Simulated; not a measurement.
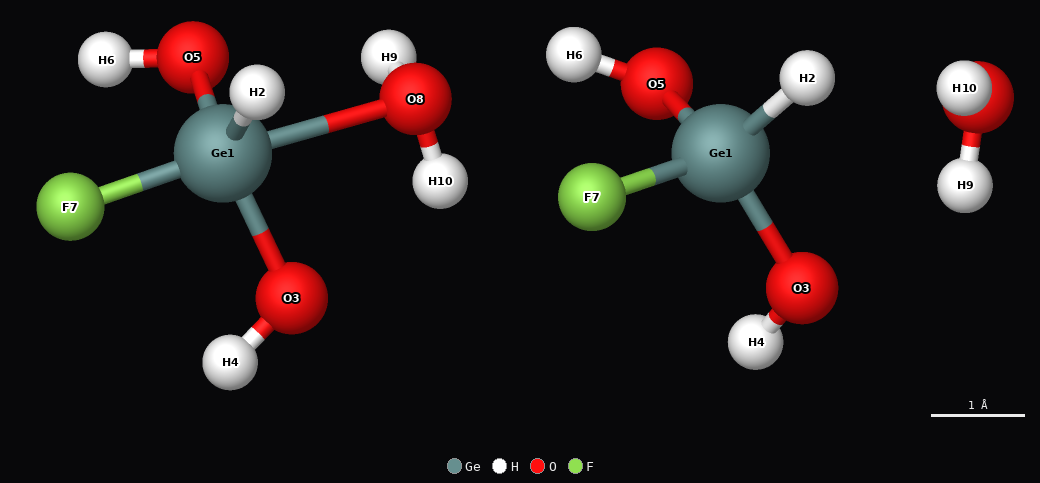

Two geometries of GeH$_{5}$O$_{3}$F, drawn at one scale. One is the start of a relaxation, the other its converged end. The picture is a ball-and-stick view, seen face on.

These are results of an electronic-structure code, RKS r2SCANh-D4/def2-SVP, not measurements. Set-up: no spin polarisation; force threshold 0.03 eV/Å; at most 50 steps.

> Which one is relaxed?

The left one is the relaxed one. The run was meant to prepare an end point of a later path (reaction) calculation, from a guessed geometry; whether the relaxed structure still is that end point isn't judged here. The atom that moves furthest after the best rigid fit is H9 (1.56 Å). By element the largest moves are H 1.56 Å, O 0.69 Å, F 0.54 Å, Ge 0.28 Å. Near-neighbour distances that change, for instance: Ge1–O8 2.965 → 2.272 Å, Ge1–F7 1.736 → 1.765 Å, Ge1–O5 1.752 → 1.778 Å, Ge1–H2 1.537 → 1.515 Å. New bonds form, among them: Ge1–O8 (2.96 → 2.27 Å). Among the angles between lasting bonds that change: H2–Ge1–O3 106.5° → 118.5°, O3–Ge1–F7 108.1° → 97.9°, O5–Ge1–F7 103.6° → 97.9°. Among other motions, groups turn about Ge1–O3 by about 65°, Ge1–O5 by about 20°. Over 23 accepted moves (27 points after the start) the energy falls by 11.5 kcal/mol. The largest force component goes from 0.82 to 0.02 eV/Å. The line search rejected the trial steps at points 3, 7, 10, 18 of the run, counted from 0. The run took 67 s on 4 threads of Arm Neoverse V2, on a shared host, peak memory 0.3 GiB.
